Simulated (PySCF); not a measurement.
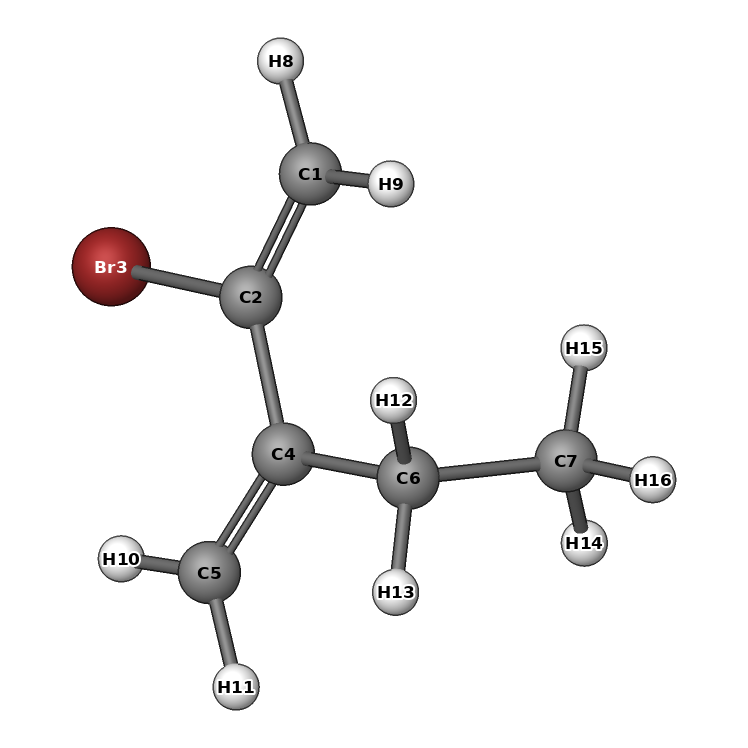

The questions are on isotropic NMR shieldings of the H atoms. Computed geometry: PBE0-D3(BJ)/def2-SVP optimisation. No frequency run is at hand to confirm it as a minimum. Method: GIAO PBE0/pcSseg-1 NMR shielding, non-relativistic, IEF-PCM chloroform (PySCF 2.14.0).

List the isotropic NMR shieldings of the H atoms.

| atom | σ (ppm) |
| --- | --- |
| H8 | 25.20 |
| H9 | 25.13 |
| H10 | 25.19 |
| H11 | 25.52 |
| H12 | 28.77 |
| H13 | 28.92 |
| H14 | 30.39 |
| H15 | 29.92 |
| H16 | 30.10 |

Time and hardware: the PBE0/pcSseg-1 NMR shielding run behind this (16 atoms in its input) took 61 s (wall time) on one thread (processor not recorded).
